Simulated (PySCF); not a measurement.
## Electronic structure of C₂H₇ClGeO in real space

```json
{"atom": "Cl", "x (Å)": "-0.4807", "y (Å)": "1.1545", "z (Å)": "-1.5505"}
{"atom": "C", "x (Å)": "-1.4284", "y (Å)": "0.0114", "z (Å)": "-0.5844"}
{"atom": "C", "x (Å)": "-0.8697", "y (Å)": "-0.0136", "z (Å)": "0.8290"}
{"atom": "O", "x (Å)": "0.4139", "y (Å)": "-0.5487", "z (Å)": "0.9098"}
{"atom": "Ge", "x (Å)": "1.8486", "y (Å)": "-0.1239", "z (Å)": "-0.0299"}
{"atom": "H", "x (Å)": "-1.3304", "y (Å)": "-0.9675", "z (Å)": "-1.0519"}
{"atom": "H", "x (Å)": "-2.4656", "y (Å)": "0.3419", "z (Å)": "-0.5913"}
{"atom": "H", "x (Å)": "-1.5173", "y (Å)": "-0.6497", "z (Å)": "1.4463"}
{"atom": "H", "x (Å)": "-0.8922", "y (Å)": "1.0040", "z (Å)": "1.2396"}
{"atom": "H", "x (Å)": "1.7786", "y (Å)": "-0.6859", "z (Å)": "-1.4209"}
{"atom": "H", "x (Å)": "2.1053", "y (Å)": "1.3539", "z (Å)": "-0.0166"}
{"atom": "H", "x (Å)": "2.8390", "y (Å)": "-0.8771", "z (Å)": "0.7948"}
```

Geometry: GFN2-xTB.

Theory: PySCF, wB97X-D/def2-SVPD, SCF density, gas phase.

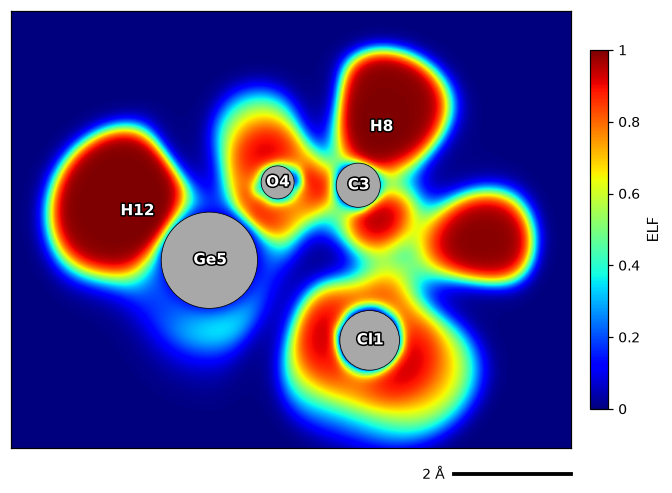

Figure 1. Electron localisation function on the plane of atoms O4, Ge5 and H12. Grey discs cover the atomic cores.

Q: What does the map show?

A: The plane passes through Cl, C, O, Ge and H nuclei. C–O (1.39 Å): the ELF peaks at about 0.90 between the atoms: a polar covalent bond. Ge–O (1.77 Å): the ELF peaks at about 0.85 in the valence shell of O, 0.6 Å from its nucleus, and is about 0.30 at the midpoint. C–H (1.10 Å): the ELF climbs to about 1 towards the hydrogen, as it does in any bond to H (a covalent bond by its length). Ge–H (1.49 Å): the ELF climbs to about 1 towards the hydrogen. The ELF also peaks beside Cl1 and O4, away from the bonds: lone-pair regions.

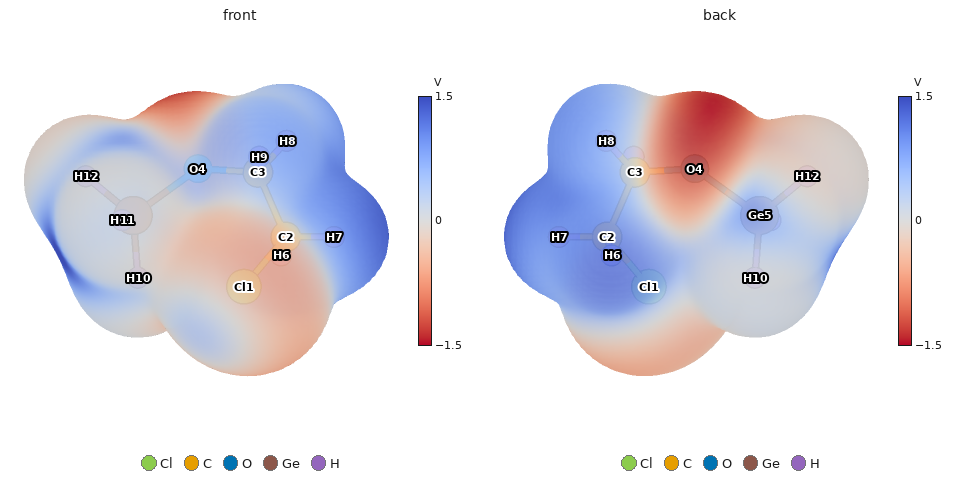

Figure 2. The molecular electrostatic potential painted on the density surface at 0.002 e/bohr³, seen from the front and from behind; the colour scale runs from red (negative) to blue (positive).

Q: Describe the electrostatic potential map.

A: The most negative region (about −1.4 V, or −32 kcal/mol for a unit charge) lies over O4, the most positive (about +1.4 V, or +32 kcal/mol for a unit charge) over Ge5. Cl1 shows a σ-hole: about +0.4 V, or +9 kcal/mol for a unit charge at the tip opposite its bond, against about −0.4 V, or −9 kcal/mol for a unit charge on its flanks. O4 is a likely acceptor of a hydrogen bond.

Q: What dipole moment does the calculation give?

A: Its dipole moment is 1.36 D.

Cost: the TDDFT wB97X-D/def2-SVPD run behind this (12 atoms in its input) took 40 s on one thread of Arm Neoverse V1, with a peak memory of 0.82 GiB. The host was shared, so the time is rough.
